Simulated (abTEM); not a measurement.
# BeTe: tilting the beam through the 200 reflection

BeTe (space group F4̄3m, No. 216), a = 5.662 Å. A beam of 300 keV electrons is tilted in steps through the Bragg condition of 200 (1.0 on the axis, a tilt of 3.48 mrad), in a multislice simulation (abTEM) with the atoms at rest. It is also turned 46 mrad off the zone axis [001], so that at the Bragg condition 77 % or more of the intensity stays in the row of reflections through the direct beam and 200.

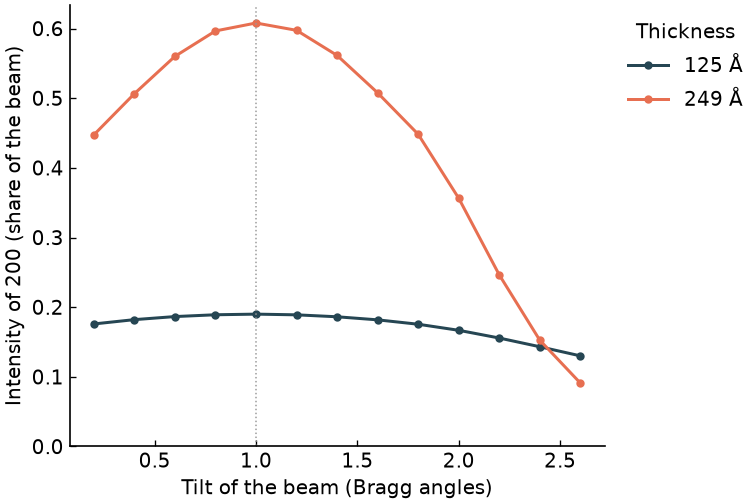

Behind 125 Å the curve is a single broad hump of 19 %. Behind 249 Å the highest value shown is 61 %, at the Bragg condition.

Cost of the run (abTEM, rocking curves, BeTe): 36 s of wall time on 1 thread of Intel Xeon at 2.80GHz (Skylake/Cascade Lake), shared host.
